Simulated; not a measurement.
CdC$_{2}$ (I4/mmm, No. 139): the geometry relaxed (final pressure about 20 GPa) with DFT LDA, scalar-relativistic, plane waves, PAW; the starting structure was generated, so it need not be a known form of this composition.

```xyz
6
Lattice="3.5655 0.0000 0.0000 0.0000 3.5655 0.0000 0.0000 0.0000 5.4652" Properties=species:S:1:pos:R:3 pbc="T T T"
Cd    0.0000    0.0000    0.0000
C     1.7827    1.7827    0.6196
C     0.0000    0.0000    2.1130
Cd    1.7827    1.7827    2.7326
C     0.0000    0.0000    3.3522
C     1.7827    1.7827    4.8456
```

**What will a Z-contrast image along [211] show? Simulation: incoherent imaging, intensity Z^1.8 per atom, probe width 0.62 Å, thin sample. The display is stretched by a gamma of 0.8; percentages refer to the linear signal.**

The columns repeat on an oblique net of 1.20 × 3.00 Å with an angle of 94° (plane group p2). The brightest columns hold 1 Cd per repeat. The C columns make no clear peak of their own: they are too faint or too near a brighter column. The shortest distance between visible columns is 1.20 Å in projection (between Cd columns). Along the beam the structure repeats every 9.67 Å (by the cell; the image doesn't show it).

```
column  atoms along the beam per repeat  peak brightness
    Cd                             1 Cd            100 %
     C                              1 C             <5 %
```

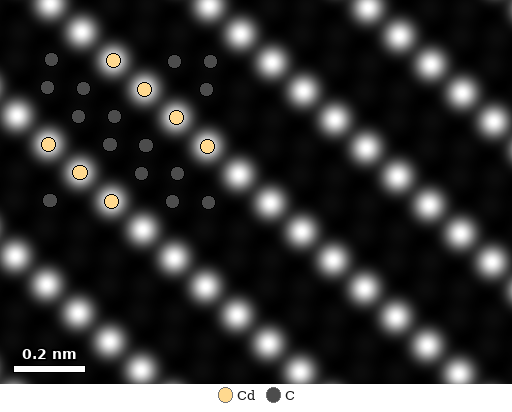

The simulated image, with the columns of the model marked in one corner.

The LDA cell relaxation behind this (3 atoms in its input) took 31 s of wall time on one thread (processor not recorded). The program was a development build.
